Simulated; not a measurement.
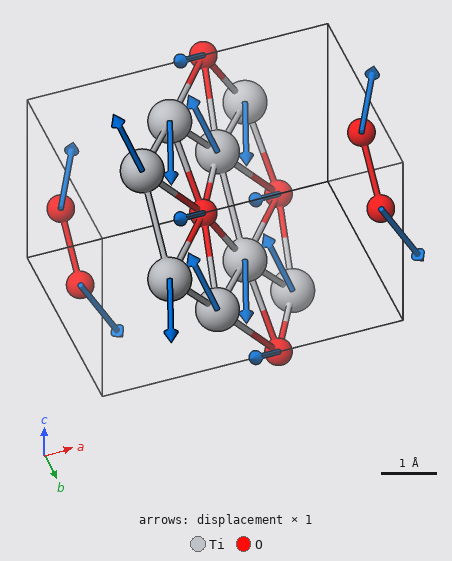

A relaxation of a crystal of Ti2O3 (a generated structure, set up in Amm2) (coarse preliminary run). The starting structure is drawn; blue arrows show the displacements (the part carried along by the change of the cell is left out), at their true length.

Style: ball-and-stick. Shown: the cell of the calculation, from a free direction.

Theory: DFT PBE, scalar-relativistic, plane waves, PAW. (plane-wave cutoff 420 eV; k-point mesh 4 × 6 × 6; occupations gaussian; smearing width 0.1 eV; collinear spin; cell and atoms relaxed; force threshold 0.04 eV/Å; at most 70 steps)

Question: What happened in the run?

Answer: The energy falls by 3769 meV per atom in 42 accepted moves (49 points after the start). Largest force component: 5.1 eV/Å at the start, 0.017 eV/Å at the end. The pressure goes from 40.56 to 0.04 GPa. The line search rejected the trial steps at points 29, 39 of the run. At 5 points the geometry stayed and the basis and grid were re-selected for the new cell (energy shift of 165 meV per atom at most each time). The largest moves relative to the cell, 1.81 Å, are those of O atoms. By element the largest moves are O 1.81 Å, Ti 1.36 Å. The drawn cell changes as follows: a 6.153 → 2.861 Å (−53.5 %), b = c 3.397 → 5.408 Å (+59.2 %), α 111.8° → 119.9°; the volume changes by +10.1 %. Among the contacts that change: Ti–Ti 2.056 → 5.737 Å, Ti–Ti 6.153 → 2.861 Å, O–O 1.446 → 4.681 Å, O–Ti 1.749 → 3.946 Å. New bonds form: O–Ti (3.14 → 2.04 Å), O–Ti (4.06 → 2.04 Å). Bonds break: O–O (1.45 → 4.68 Å), O–Ti (1.75 → 3.95 Å), Ti–Ti (2.06 → 5.74 Å). Bond angles that change, for instance: Ti–O–Ti 149.4° → 180.0°, Ti–Ti–O 83.6° → 111.3°. The space group (tolerance 0.01 Å) goes from Amm2 (No. 38) to Cmmm (No. 65). The program noted that the starting moments weren't kept. The run may lie on a higher electronic state than the lowest, so the end point isn't shown to be the ground-state structure.

The PBE cell relaxation behind this (5 atoms in its input) took 9.2 min (wall time) on one thread of AMD EPYC 9R45 (Zen 5), with a peak memory of 0.57 GiB. Launch command: `dft run input.yaml --threads 1 --pin off --max-ram 2560MiB --backend cpu --events-out ev --progress --plain --runs-dir out`. The host was shared, so the time is rough. The program was a development build.
